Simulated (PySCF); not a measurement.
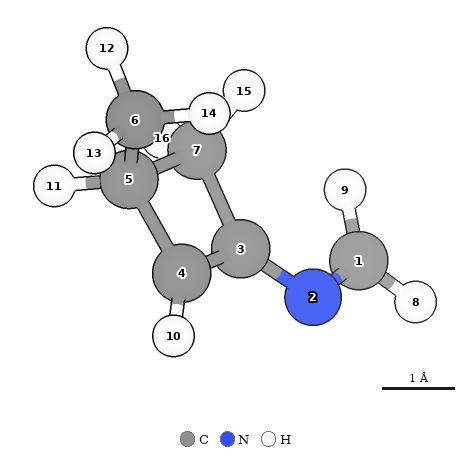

**Figure 1.** The structure (ball-and-stick view, seen at a tilt; atoms are numbered from 1 in the order of the input). Bond lengths as drawn: C–C 1.34 to 1.55 Å, C–H 1.07 to 1.09 Å and C–N 1.26 to 1.36 Å.

NMR shielding calculation of C6H9N

C6H9N, SMILES C=NC1=C[C@@H](C)C1, computed with GIAO PBE0/pcSseg-1 NMR shielding, non-relativistic, gas phase (PySCF 2.14.0).

The geometry comes from this level: GFN2-xTB. Figures and captions count atoms from 1; the log counts them from 0 in places.

Log:
```
coarse grid: 13160 points
cycle   1  E = -288.2585251162  dE =  1.036e+00  |g| = 4.086e-01  |ddm| = 3.615e+00
cycle   2  E = -288.2227011010  dE =  3.582e-02  |g| = 5.598e-01  |ddm| = 9.686e-01
cycle   3  E = -288.3010627786  dE = -7.836e-02  |g| = 1.213e-01  |ddm| = 6.038e-01
cycle   4  E = -288.3046159989  dE = -3.553e-03  |g| = 3.429e-02  |ddm| = 1.195e-01
cycle   5  E = -288.3048875681  dE = -2.716e-04  |g| = 8.242e-03  |ddm| = 3.451e-02
cycle   6  E = -288.3049023320  dE = -1.476e-05  |g| = 2.663e-03  |ddm| = 9.831e-03
cycle   7  E = -288.3049038955  dE = -1.563e-06  |g| = 7.054e-04  |ddm| = 2.513e-03
final grid: 126592 points
cycle   8  E = -288.3469210223  dE = -3.799e-05  |g| = 7.514e-03  |ddm| = 3.247e-02
cycle   9  E = -288.3469181581  dE =  2.864e-06  |g| = 8.300e-03  |ddm| = 1.534e-02
cycle  10  E = -288.3469354733  dE = -1.732e-05  |g| = 1.296e-03  |ddm| = 8.398e-03
cycle  11  E = -288.3469358934  dE = -4.200e-07  |g| = 3.292e-04  |ddm| = 1.289e-03
cycle  12  E = -288.3469359176  dE = -2.419e-08  |g| = 1.028e-04  |ddm| = 3.425e-04
cycle  13  E = -288.3469359200  dE = -2.456e-09  |g| = 2.165e-05  |ddm| = 1.106e-04
cycle  14  E = -288.3469359201  dE = -9.607e-11  |g| = 5.806e-06  |ddm| = 2.377e-05
```

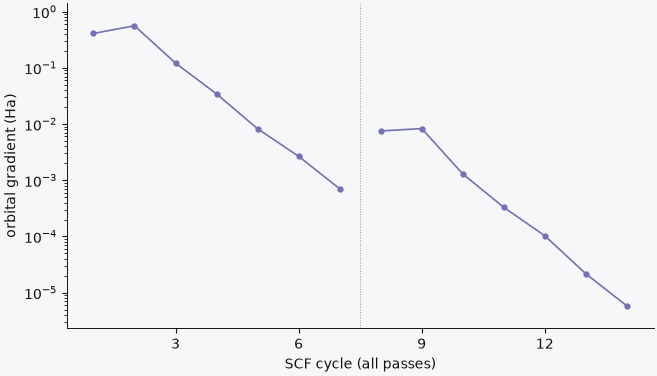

**Figure 2.** Convergence of the self-consistent field: orbital gradient against the SCF cycle. The dotted line marks the change from a coarse to the final integration grid. The first 7 cycles use a coarse grid, the final grid takes over at cycle 8, and the field converges after 14 cycles in all.

```
converged SCF energy = -288.3469359201

GIAO shielding tensors (ppm)
atom      isotropic    diamagn.    paramagn.     s11        s22        s33       span
  0 C       35.596     254.917    -219.320    -54.131     27.905    133.014    187.145
  1 N     -128.660     326.961    -455.621   -487.848   -162.739    264.607    752.456
  2 C       32.291     256.820    -224.529    -71.424     51.527    116.771    188.195
  3 C       37.798     252.853    -215.055    -43.876     23.474    133.794    177.670
  4 C      153.067     250.396     -97.329    135.160    152.275    171.765     36.606
  5 C      164.999     246.201     -81.202    150.685    159.432    184.880     34.194
  6 C      151.904     251.979    -100.075    138.319    154.867    162.526     24.208
  7 H       24.517      27.904      -3.386     23.009     24.815     25.729      2.720
  8 H       24.235      31.869      -7.635     22.084     23.496     27.123      5.039
  9 H       25.076      33.220      -8.144     24.142     25.158     25.929      1.787
 10 H       29.006      31.267      -2.261     24.662     27.917     34.440      9.778
 11 H       30.296      29.005       1.291     26.347     27.891     36.651     10.304
 12 H       30.232      28.618       1.614     26.145     27.799     36.752     10.608
 13 H       30.925      29.936       0.989     27.420     29.471     35.885      8.466
 14 H       29.739      32.360      -2.621     26.031     29.128     34.058      8.027
 15 H       28.887      31.679      -2.792     25.351     27.367     33.944      8.593
```

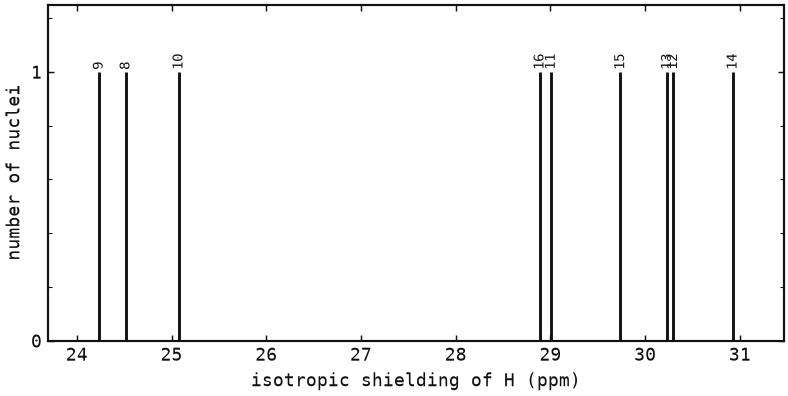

**Figure 3.** Isotropic shieldings of the hydrogen nuclei in this fixed geometry, labelled by atom number; shielding grows to the right, so chemical shift grows to the left. The least shielded is H9 (24.2 ppm), the most shielded H14 (30.9 ppm).

The run was set up as follows.

The input:
```
{"job": {"kind": "nmr", "xc": "PBE0", "basis": "pcSseg-1", "pop": false}, "charge": 0, "multiplicity": 1}
C      2.992232     0.419810    -0.202100
N      2.231005    -0.256425     0.545316
C      0.893216    -0.347464     0.292846
C     -0.088860    -1.017797     0.913404
C     -1.154382    -0.540791    -0.038480
C     -2.264067     0.300722     0.571944
C     -0.025616     0.242543    -0.765555
H      4.042310     0.461154     0.046290
H      2.667402     0.969904    -1.090101
H     -0.131039    -1.659956     1.773044
H     -1.584934    -1.339581    -0.648269
H     -2.872710     0.751357    -0.209378
H     -2.904955    -0.317249     1.197139
H     -1.842020     1.092346     1.187232
H     -0.137298     1.324818    -0.732834
H      0.172117    -0.074447    -1.788502
```

The first line tells a small driver script what to run in PySCF; the rest is the geometry in Å.

Run as:
```bash
OMP_NUM_THREADS=1 python <driver script> task.json out
```

Results in brief:

```json
{"quantity": "outcome", "value": "converged"}
{"quantity": "total energy", "value": "−288.346936 hartree"}
{"quantity": "HOMO", "value": "−6.85 eV"}
{"quantity": "LUMO", "value": "−1.21 eV"}
{"quantity": "dipole moment", "value": "1.64 D"}
{"quantity": "isotropic shielding, C", "value": "32.3 to 165.0 ppm"}
{"quantity": "isotropic shielding, N", "value": "−128.7 ppm"}
{"quantity": "isotropic shielding, H", "value": "24.2 to 30.9 ppm"}
{"quantity": "hardware", "value": "1 CPU thread, shared host"}
{"quantity": "wall time", "value": "18 s"}
{"quantity": "peak memory", "value": "0.75 GiB"}
```

Hardware used: one thread of Intel Xeon at 2.8 GHz. The machine was shared with other jobs.
